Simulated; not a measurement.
**Pb6Te5: density, localisation and related maps**

Input file:

```
crystal:
  periodic: [false, false, false]
  atoms:
    - {symbol: Pb, position_ang: [2.674878, -1.011556, 0.859062]}
    - {symbol: Pb, position_ang: [-1.890338, -2.747204, 1.695771]}
    - {symbol: Pb, position_ang: [2.070197, 2.027219, -1.495632]}
    - {symbol: Pb, position_ang: [-1.449996, 0.508327, -2.553409]}
    - {symbol: Pb, position_ang: [-1.419213, -2.630681, -1.364824]}
    - {symbol: Pb, position_ang: [-0.576922, 1.453402, 1.591975]}
    - {symbol: Te, position_ang: [0.448632, -1.271123, 2.795784]}
    - {symbol: Te, position_ang: [2.556780, 1.957280, 1.454450]}
    - {symbol: Te, position_ang: [-2.927681, -0.356046, 0.081870]}
    - {symbol: Te, position_ang: [1.189263, -1.027567, -1.894432]}
    - {symbol: Te, position_ang: [-0.675608, 3.097948, -1.170605]}
basis:
  gaussian: {orbitals: def2-SVP, initial_orbitals: start.molden}
hamiltonian: {xc: pbe0, dispersion: d4}
scf: {omitted_lower_state_checks: [starts]}
output: {orbitals: {seedname: orbitals}}
```

Run with:

```sh
dft run in.yaml --threads 4 --pin off --events-out ev --progress --plain --max-ram 6963MiB
```

Geometry: PBE-D4/def2-SVP; core potentials replace the inner electrons of Pb and Te.

Method: RKS PBE0-D4/def2-SVP.

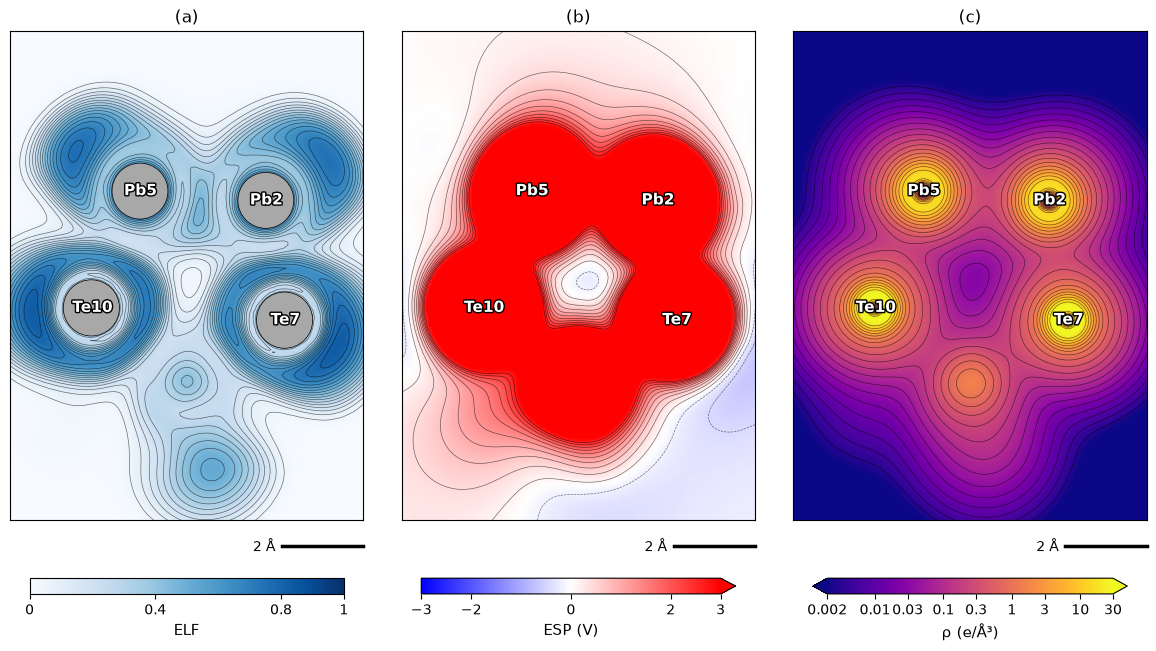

Figure 1. (a) ELF; (b) electrostatic potential; (c) electron density on the plane of atoms Pb5, Pb2 and Te7. Grey discs cover the atomic cores in the ELF map.

Question: Describe what can be read from this map.

Answer: The section cuts through Pb and Te sites. Te–Pb (2.98 Å): ρ is about 0.3 e/Å³ halfway; the ELF peaks at about 0.65 in the valence shell of Te, 1.3 Å from its nucleus, and drops to about 0.20 between the two atoms. Pb–Pb (3.10 Å): ρ is about 0.26 e/Å³ halfway; the ELF is about 0.45 at the midpoint. Te–Pb (3.11 Å): ρ at the midpoint is about 0.23 e/Å³; the ELF peaks at about 0.65 in the valence shell of Te, 1.2 Å from its nucleus, and drops to about 0.20 between the two atoms. The ELF also peaks beside Te7, away from the bonds: lone-pair regions. In this plane, outside the dense part of the molecule, the potential is most negative (−0.7 V) near Te7.

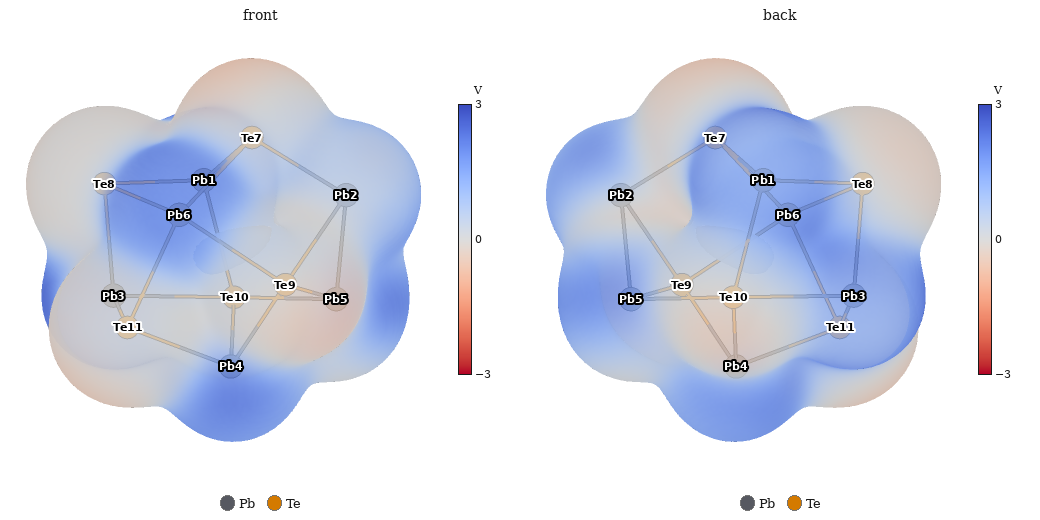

Figure 2. The molecular electrostatic potential painted on the density surface at 0.004 e/bohr³, seen from the front and from behind; the colour scale runs from red (negative) to blue (positive).

Question: Describe the electrostatic potential map.

Answer: The most negative region (about −0.5 V) lies over Te7 and Te9, the most positive (about +2.3 V) over Pb3.

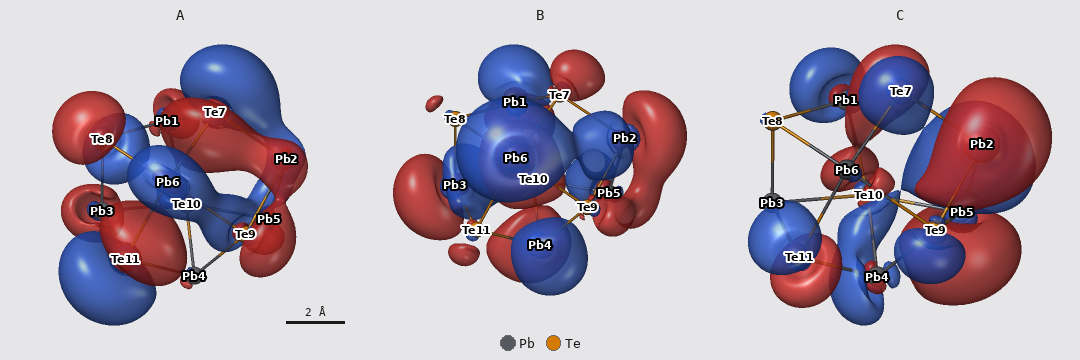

Figure 3. Three frontier orbitals at ±0.04 Å⁻³ᐟ² (blue and red are the two phases), in no order.

Question: Order the three orbitals by energy and name them.

Answer: A is the HOMO−1 (−5.77 eV). By Hirshfeld shares it lies mainly on Te11 (about 35 %), Te7 (about 30 %), Pb6 (about 10 %) and Te8 (about 10 %). C is the HOMO (−4.88 eV). By Hirshfeld shares it lies mainly on Pb5 (about 35 %), Pb2 (about 30 %) and Te7 (about 5 %). B is the LUMO (−2.62 eV). It lies mainly on Pb6 (about 35 %), Pb4 (about 10 %), Pb3 (about 10 %), Pb2 (about 10 %) and Pb1 (about 10 %).

Question: What is the HOMO–LUMO gap?

Answer: 2.26 eV between the orbital energies.

Time and hardware: the PBE0-D4/def2-SVP single point behind this (11 atoms in its input) took 40 s of wall time on 4 threads of Intel Xeon at 2.7 GHz. The host was shared, and the program was a development build.
